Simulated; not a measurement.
# Current across vacuum gaps: Tc(0001) / 4.0 Å vacuum / Tc(0001) and others, part 2 of 2

Aim: how fast does the conductance fall with the vacuum gap, starting from Tc(0001) / 4.0 Å vacuum / Tc(0001)?

unnamed code; plane-wave DFT, PBE, PAW files; density and current solved under bias between two reservoirs (Landauer), atoms on ideal sites.

So far. Step 2 (Gap of 4.0 Å): I/V at 0.4 V is 0.1687 G0 per cell.

## (3) The sweep at 5.5 Å, gap 5.5 A, plane to plane

The electrodes are moved to 5.5 Å; the physical settings stay.

The cell differs from the one that the last finished run ended in (c 66.378 → 67.878 Å).

input.yaml

```yaml
crystal:
  lattice:
    - [2.74, 0.0, 0.0]
    - [-1.37, 2.3729096064, 0.0]
    - [0.0, 0.0, 67.878]
  atoms:
    - { symbol: Tc, position: [0.3333333333, 0.6666666667, 0.103126197] }
    - { symbol: Tc, position: [0.6666666667, 0.3333333333, 0.1355225552] }
    - { symbol: Tc, position: [0.3333333333, 0.6666666667, 0.1679189133] }
    - { symbol: Tc, position: [0.6666666667, 0.3333333333, 0.2003152715] }
    - { symbol: Tc, position: [0.3333333333, 0.6666666667, 0.2327116297] }
    - { symbol: Tc, position: [0.6666666667, 0.3333333333, 0.2651079879] }
    - { symbol: Tc, position: [0.3333333333, 0.6666666667, 0.297504346] }
    - { symbol: Tc, position: [0.6666666667, 0.3333333333, 0.3299007042] }
    - { symbol: Tc, position: [0.3333333333, 0.6666666667, 0.3622970624] }
    - { symbol: Tc, position: [0.6666666667, 0.3333333333, 0.3946934205] }
    - { symbol: Tc, position: [0.3333333333, 0.6666666667, 0.4270897787] }
    - { symbol: Tc, position: [0.6666666667, 0.3333333333, 0.4594861369] }
    - { symbol: Tc, position: [0.6666666667, 0.3333333333, 0.5405138631] }
    - { symbol: Tc, position: [0.3333333333, 0.6666666667, 0.5729102213] }
    - { symbol: Tc, position: [0.6666666667, 0.3333333333, 0.6053065795] }
    - { symbol: Tc, position: [0.3333333333, 0.6666666667, 0.6377029376] }
    - { symbol: Tc, position: [0.6666666667, 0.3333333333, 0.6700992958] }
    - { symbol: Tc, position: [0.3333333333, 0.6666666667, 0.702495654] }
    - { symbol: Tc, position: [0.6666666667, 0.3333333333, 0.7348920121] }
    - { symbol: Tc, position: [0.3333333333, 0.6666666667, 0.7672883703] }
    - { symbol: Tc, position: [0.6666666667, 0.3333333333, 0.7996847285] }
    - { symbol: Tc, position: [0.3333333333, 0.6666666667, 0.8320810867] }
    - { symbol: Tc, position: [0.6666666667, 0.3333333333, 0.8644774448] }
    - { symbol: Tc, position: [0.3333333333, 0.6666666667, 0.896873803] }
kpoints:
  mp_grid: { grid: [8, 8, 1] }
hamiltonian:
  xc: pbe
scf:
  occupations: { method: fermi_dirac, width: 0.1 }
  max_iter: 80
output:
  current_voltage:
    leads: [[5, 7], [17, 19]]
    bias: [0.4, 0.8]
    kmesh: [24, 24]
    de: 0.036
    electrode_ends: [11, 12]
  write_potential: true
  write_density: true
  volumetric_format: npy
```

Run with:

```sh
> dft run input.yaml --threads 4 --pin off --max-ram 15360MiB --backend cpu --events-out ev --progress --plain --runs-dir out
```

Numbers of over 12 decimals in the logs are rounded to 6 here.

The log of the run:

```text
[...]
Crystal: 24 atoms, lattice volume = 441.327 Å³
Basis set: ecut = 500 eV, 10891 PW (Γ)
Bands: 216, of which v1, the nominal top of the filled ones, is band 180 counted from 1 (179 counted from 0)
Symmetry: 12 space group operations
[...]
k-points: 10 of 64 (time reversal used)
[...]
SCF iter   1: F=—  HF=-129558.368341 eV  |F-HF|=—  |Δ(HF+E_count)|=         —  Δρ=5.90e-2  dr2=3.62e2  ethr=3.10e-3  ⟨swp⟩=6.8  Hψ=8207  notcnv=0  defer=2
[...]
SCF iter  10: F=-129549.450692 eV  HF=-129549.450692 eV  |F-HF|=1.14e-8  |Δ(HF+E_count)|=   2.00e-8  Δρ=1.50e-6  dr2=1.67e-8  ethr=2.78e-11  ⟨swp⟩=7.4  Hψ=6337  notcnv=0
SCF 1 converged in 10 iterations: F = -129549.450692 eV  dr2 = 1.67e-8
[...]
bias +0 V, iteration  1: dr2 2.40e-1 eV, mean Fermi level 16.4514 eV
bias +0 V, iteration  2: dr2 2.23e-3 eV, mean Fermi level 16.4530 eV
bias +0 V, iteration  3: dr2 7.61e-5 eV, mean Fermi level 16.4532 eV
bias +0 V, iteration  4: dr2 3.85e-6 eV, mean Fermi level 16.4532 eV
bias +0 V, iteration  5: dr2 1.40e-7 eV, mean Fermi level 16.4533 eV
bias +0 V, iteration  6: dr2 1.21e-8 eV, mean Fermi level 16.4533 eV
bias +0.4 V, iteration  1: dr2 5.33e2 eV, mean Fermi level 16.4564 eV
bias +0.4 V, iteration  2: dr2 1.68e1 eV, mean Fermi level 16.4496 eV
bias +0.4 V, iteration  3: dr2 4.21e-1 eV, mean Fermi level 16.4523 eV
bias +0.4 V, iteration  4: dr2 2.09e-3 eV, mean Fermi level 16.4526 eV
bias +0.4 V, iteration  5: dr2 7.69e-5 eV, mean Fermi level 16.4527 eV
bias +0.4 V, iteration  6: dr2 3.19e-6 eV, mean Fermi level 16.4527 eV
bias +0.4 V, iteration  7: dr2 1.83e-7 eV, mean Fermi level 16.4527 eV
bias +0.4 V, iteration  8: dr2 1.30e-8 eV, mean Fermi level 16.4527 eV
bias +0.8 V, iteration  1: dr2 1.02e0 eV, mean Fermi level 16.4572 eV
bias +0.8 V, iteration  2: dr2 6.94e-2 eV, mean Fermi level 16.4598 eV
bias +0.8 V, iteration  3: dr2 2.68e-3 eV, mean Fermi level 16.4604 eV
bias +0.8 V, iteration  4: dr2 1.45e-5 eV, mean Fermi level 16.4606 eV
bias +0.8 V, iteration  5: dr2 2.44e-5 eV, mean Fermi level 16.4605 eV
bias +0.8 V, iteration  6: dr2 3.95e-7 eV, mean Fermi level 16.4605 eV
bias +0.8 V, iteration  7: dr2 8.37e-8 eV, mean Fermi level 16.4605 eV
transmission: 286 of 2745 steps passed
transmission: 556 of 2745 steps passed
[...]
transmission: 2745 of 2745 steps passed
[...]
SCF converged after 10 iterations
Free energy (F): -129549.450692 eV
[...]
Internal energy: -129548.661446 eV  (E = F + TS)
E sigma→0 (E₀):  -129549.056069 eV
Entropy (-TS):   -0.789247 eV (-32.885 meV/atom)
Fermi energy:    16.446153 eV
[...]
--- Band table (eV; the first three rows and the last of 10) ---
  k-point 0: bands = [... 176 lower, 15.4450, 15.4450, 15.4450, 15.4450, 15.5510, 15.5510, 15.5510, 15.5510, ... 32 higher]
  k-point 1: bands = [... 176 lower, 15.5948, 15.5948, 15.6328, 15.6332, 15.6711, 15.7298, 15.7299, 15.7438, ... 32 higher]
  k-point 2: bands = [... 176 lower, 15.9089, 15.9092, 16.0045, 16.0046, 16.2430, 16.2430, 16.4805, 16.4806, ... 32 higher]
  k-point 9: bands = [... 176 lower, 16.3048, 16.3054, 16.4048, 16.4055, 16.5802, 16.5811, 16.9039, 16.9054, ... 32 higher]
--- Current–voltage curve ---
[...]
electrodes : end at 31.19 and 36.69 Å
  density    : 358 bands, filled at a thermal energy of 1.000e-1 eV; current at 300 K
[...]
At 0 V the conductance is 6.7175e-6 S, 1.0332e14 S/m².
```

The job ended after 14 min (4 threads of Arm Neoverse V2, shared host; peak memory 4.7 GiB; 46 min of CPU time).

Numbers from this step:

```yaml
free_energy: -129549.4507 eV
energy_at_zero_smearing: -129549.0561 eV
fermi_energy: 16.45 eV
conductance_at_0_v: 1.03e14 S/m²
conductance_at_0_v_per_cell: 0.08670 G₀
current_at_0p4_v: 1.41e-6 A
voltage_drop_at_0p4_v: 0.3774 V
current_at_0p8_v: 3.41e-6 A
voltage_drop_at_0p8_v: 0.7649 V
i_v_at_the_lowest_positive_bias_per_cell: 0.04563 G₀
```

Cell area 6.502 Å². The current through one cell, I by bias:

```csv
bias (V),"current through one cell, I (μA)"
0.000,0
0.400,1.41
0.800,3.41
```

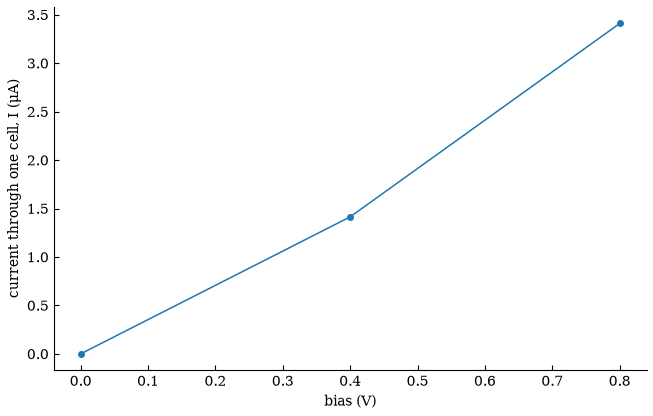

Current through one cell, I, plotted against bias.

Curves for up to five of the biases; the window between the two Fermi levels is ±V/2. Transmission per spin, zone mean against energy, zero at the mean Fermi level; read off at these points:

| energy (eV) | 0 V | 0.4 V | 0.8 V |
| --- | --- | --- | --- |
| -0.684 | - | - | 0.0394 |
| -0.576 | - | - | 0.0295 |
| -0.468 | - | 0.0468 | 0.0326 |
| -0.360 | - | 0.0411 | 0.0521 |
| -0.252 | 0.0404 | 0.0473 | 0.0564 |
| -0.144 | 0.0912 | 0.0708 | 0.0799 |
| -0.036 | 0.0691 | 0.0407 | 0.0490 |
| 0.000 | 0.0810 | 0.0410 | 0.0540 |
| 0.036 | 0.0902 | 0.0331 | 0.0635 |
| 0.072 | 0.0904 | 0.0370 | 0.0733 |
| 0.144 | 0.0761 | 0.0406 | 0.0489 |
| 0.180 | 0.106 | 0.0523 | 0.0461 |
| 0.252 | 0.0797 | 0.0488 | 0.0442 |
| 0.360 | - | 0.0467 | 0.0482 |
| 0.468 | - | 0.0497 | 0.0528 |
| 0.576 | - | - | 0.0404 |
| 0.684 | - | - | 0.0411 |

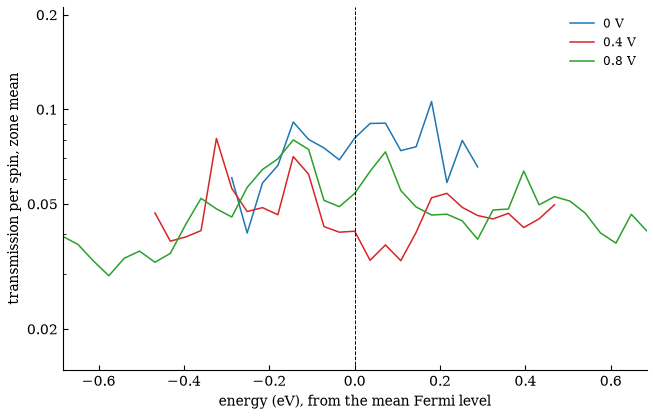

Transmission per spin, zone mean, plotted against energy.

The open channels of the leads at 0 V, zone mean by energy, zero at the Fermi level:

```
energy (eV)  channels left  channels right
     -0.288           1.58            1.58
     -0.252           1.52            1.52
     -0.216           1.51            1.51
     -0.180           1.49            1.49
     -0.144           1.52            1.52
     -0.108           1.52            1.52
     -0.072           1.46            1.46
     -0.036           1.45            1.45
      0.000           1.42            1.42
      0.036           1.46            1.46
      0.072           1.44            1.44
      0.108           1.47            1.47
      0.144           1.53            1.53
      0.180           1.47            1.47
      0.216           1.39            1.39
      0.252           1.49            1.49
      0.288           1.46            1.46
```

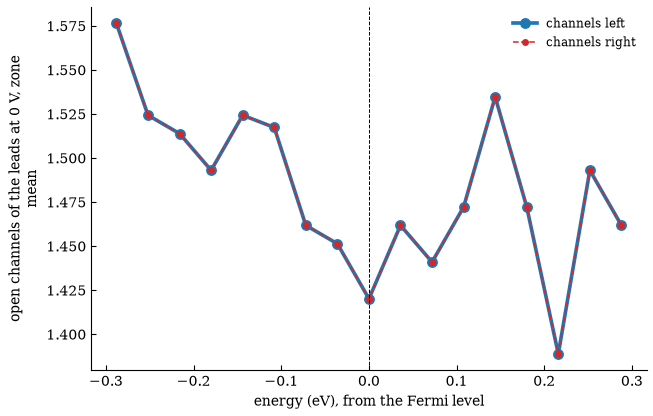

Open channels of the leads at 0 V, zone mean, plotted against energy.

The Hartree potential energy less that at 0 V, planar mean by z:

```csv
z (Å),0.4 V (eV),0.8 V (eV)
0,1.5e-4,0.0039
5,0.187,0.382
10,0.199,0.407
15,0.198,0.404
20,0.192,0.396
25,0.184,0.380
30,0.179,0.353
35,-0.116,-0.293
40,-0.180,-0.371
45,-0.193,-0.379
50,-0.196,-0.387
55,-0.200,-0.392
60,-0.201,-0.392
65,-0.112,-0.222
```

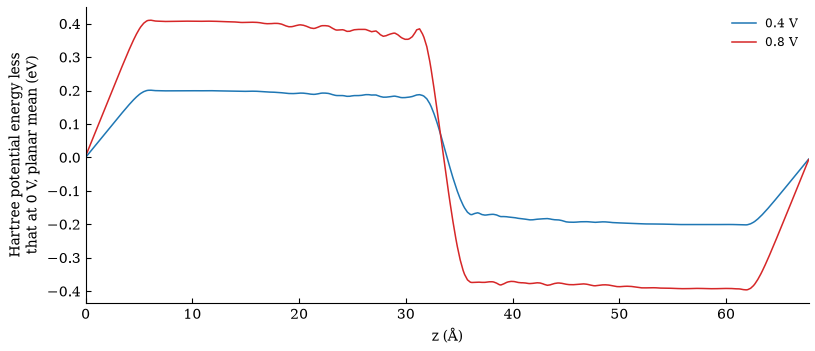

Hartree potential energy less that at 0 V, planar mean, plotted against z.

I/V at 0.4 V is 0.04563 G0 per cell, against 0.1687 at 4 Å. The conductance at 0 V is 1.9 times that: the 0 V transmission averaged over ±0.2 eV is 0.082; the step from there to 0.046 is the change of the transmission under bias.

By hand for the two widest gaps: β = ln(0.169/0.0456) / (5.5 − 4) Å = 0.872 Å⁻¹, and ħ²β²/8m = 0.9525 eV Å² × β² = 0.724 eV.

## (4) Differences of the sweep at 4.0 Å

This step: plane-wave DFT, PBE, PAW files; density and current solved under bias between two reservoirs (Landauer), differences of the sweep.

The dI/dV by differences by bias:

| bias (V) | dI/dV by differences (G0 a cell) |
| --- | --- |
| 0.200 | 0.169 |
| 0.600 | 0.189 |

## (5) Differences of the sweep at 5.5 Å

Table of dI/dV by differences by bias:

```
bias (V)  dI/dV by differences (G0 a cell)
   0.200                            0.0456
   0.600                            0.0644
```

## (6) The decay with the gap

This step: plane-wave DFT, PBE, PAW files; density and current solved under bias between two reservoirs (Landauer), atoms on ideal sites; fit of ln against the gap.

Conductance at 0 V against gap:

```csv
gap (Å),conductance at 0 V (S/m²)
4.000,2.4e14
5.500,1.0e14
```

Table of current at 0.8 V by gap:

```csv
gap (Å),current at 0.8 V (μA)
4.000,11.1
5.500,3.41
```

## (7) Summary of results

```
I/V at 0.4 V, gap 4 Å                         : 0.1687 G0 per cell
I/V at 0.4 V, gap 5.5 Å                       : 0.04563 G0 per cell
decay constant β between the two widest gaps  : 0.872 Å⁻¹
apparent barrier ħ²β²/8m from the widest gaps : 0.724 eV
```

What this shows: Between the two widest gaps the current (at 0.4 V) falls by a factor of 2.4 per ångström (β = 0.87 Å⁻¹), an apparent barrier of 0.72 eV. The gaps are counted from plane to plane of nuclei. That is far under a work function; overlap of the surface potentials can't be assumed to explain it, and resonant states of the two faces may carry the current. The conductance at 0 V is 1.9 times I/V at 5.5 Å. At 5.5 Å the 0 V transmission averaged over ±0.2 eV is 0.082; the step from there to 0.046 is the change of the transmission under bias. The decay is taken from the current. At 0.8 V the share of the bias that falls between the cuts in the two leads rises from 85 % at 4 Å to 95.6 % at 5.5 Å. On every other k-point the current at 5.5 Å differs by up to 11 % (at 0.8 V), so the mesh isn't converged.

[Logs are printed without paths, hosts, clocks, repeated set-up lines and the standing remarks that a program may print on its own settings, such as how far it seeks lower states.]

[Hosts, paths, dates, database ids (printed as entryN), source tags and the programs' standing remarks are cut or masked in the printed files.]
